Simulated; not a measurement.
# NiSn: the cost of one run

Program: an electronic-structure code. Level of theory: DFT PBE, scalar-relativistic, plane waves, PAW. These are calculated values, not measurements.

2 further runs of the same task are left out: 2 set aside as unsound or not needed. Runs told in other sessions of the task aren't counted.

## (1) The system as given

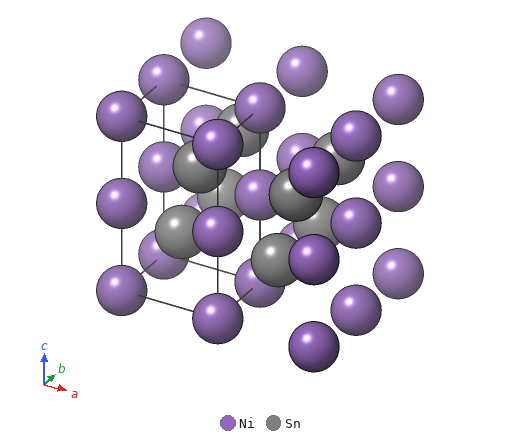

The starting structure, seen slightly off an axis (nickel purple, tin grey). 2×2×1 cells are drawn. Atoms on the faces are drawn again on the opposite ones.

Coordinates:

```
CELL_PARAMETERS angstrom
3.99080 0.00000 0.00000
-1.99540 3.45613 0.00000
0.00000 0.00000 5.09352
ATOMIC_POSITIONS crystal
Ni 0.00000 0.00000 0.00000
Ni 0.00000 0.00000 0.50000
Sn 0.33333 0.66667 0.25000
Sn 0.66667 0.33333 0.75000
```

It is the result of an earlier relaxation at this level (volume 17.56 Å³/atom; gap on the mesh: none (metal)).

Its energy, with the smearing taken to zero, is -23728.8502 eV for the 4-atom cell on a 12×12×8 mesh; differences below count from it.

## (2) Next cell: Ni and Sn exchanged on 3 pairs of sites drawn at random in a supercell of the crystal

In a supercell of the relaxed crystal with 24 atoms, 3 Ni and as many Sn trade places (25 % of the Ni sites); all atoms are shaken by 0.02 Å.

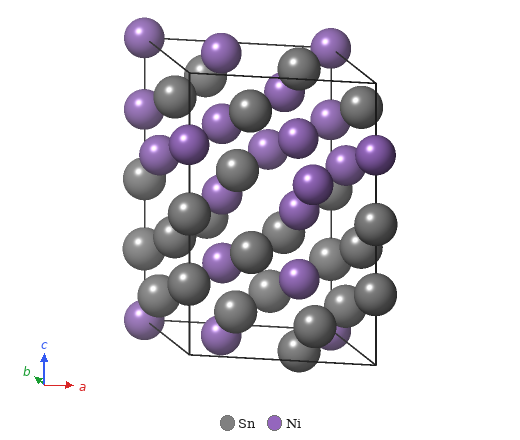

The cell before any run, seen slightly off an axis (tin grey, nickel purple). One cell is drawn; atoms on the faces stand again on the opposite ones.

## (3) Relaxing on a coarse mesh

Cell and atoms move without symmetry, on a coarse mesh with loose thresholds.

File input.yaml:

```yaml
crystal:
  lattice:
    - [5.9861999478, -3.4561341513, 0.0]
    - [-5.9861999478, -3.4561341513, 0.0]
    - [0.0, 0.0, -10.1870337732]
  atoms:
    - { symbol: Sn, position: [0.6676162724, 0.3313866146, 0.9975772213] }
    - { symbol: Ni, position: [0.6688807577, 0.3344959784, 0.4969962259] }
    - { symbol: Ni, position: [0.9962763069, 0.9921131979, 0.9998194635] }
    - { symbol: Sn, position: [0.9988933164, 0.999237887, 0.4996260338] }
    - { symbol: Ni, position: [0.3295228064, 0.6636947229, 0.9993561497] }
    - { symbol: Ni, position: [0.3334654012, 0.6616680735, 0.4988405453] }
    - { symbol: Ni, position: [0.3385731967, 0.6715407418, 0.2541424315] }
    - { symbol: Ni, position: [0.3366336871, 0.674143225, 0.7477702809] }
    - { symbol: Ni, position: [0.6692832332, 0.3361295267, 0.2510560582] }
    - { symbol: Ni, position: [0.6616271768, 0.3288462445, 0.7508254706] }
    - { symbol: Sn, position: [0.9977198356, 0.0020809566, 0.2503448798] }
    - { symbol: Ni, position: [0.9982016988, 0.0029167152, 0.7450711673] }
    - { symbol: Sn, position: [0.0007219554, 0.333906513, 0.3770782204] }
    - { symbol: Sn, position: [0.0022957749, 0.3326521204, 0.8733668877] }
    - { symbol: Sn, position: [0.3326369204, 0.9991863991, 0.3754904891] }
    - { symbol: Sn, position: [0.3265780492, 0.9992534833, 0.8771590252] }
    - { symbol: Sn, position: [0.6658656759, 0.6698725953, 0.3752065923] }
    - { symbol: Ni, position: [0.6691536783, 0.664606067, 0.874337271] }
    - { symbol: Sn, position: [0.3277657773, 0.3338083653, 0.1226619864] }
    - { symbol: Sn, position: [0.3359906175, 0.3295882928, 0.6250258374] }
    - { symbol: Sn, position: [0.6732821228, 0.0036126271, 0.1246717321] }
    - { symbol: Ni, position: [0.6612481153, 0.994971871, 0.6284523895] }
    - { symbol: Sn, position: [0.9972721012, 0.6676853689, 0.1254596545] }
    - { symbol: Ni, position: [0.9999062115, 0.6698424964, 0.6247467948] }
  symmetry: { detect: false }
basis:
  ecutwfc: 420
kpoints:
  mp_grid: { grid: [2, 2, 2], shift: [0.5, 0.5, 0.5] }
hamiltonian:
  xc: pbe
scf:
  occupations: { method: gaussian, width: 0.1 }
  lower_state_search: "off"
output:
  forces: true
  stress: true
  eigenvalues: true
relax:
  adjacent_minimum: "off"
  f_tol: 0.04
  max_steps: 50
  cell: { stress_tol: 0.3 }
```

The run is started by

```console
> dft run input.yaml --threads 4 --pin off --max-ram 9216MiB --backend cpu --events-out ev --progress --plain --runs-dir out
```

**Question.** How long does this run take on 4 threads of Arm Neoverse V2, shared host, and how much memory does it need?

About 10 min, with a peak of 2.2 GiB.
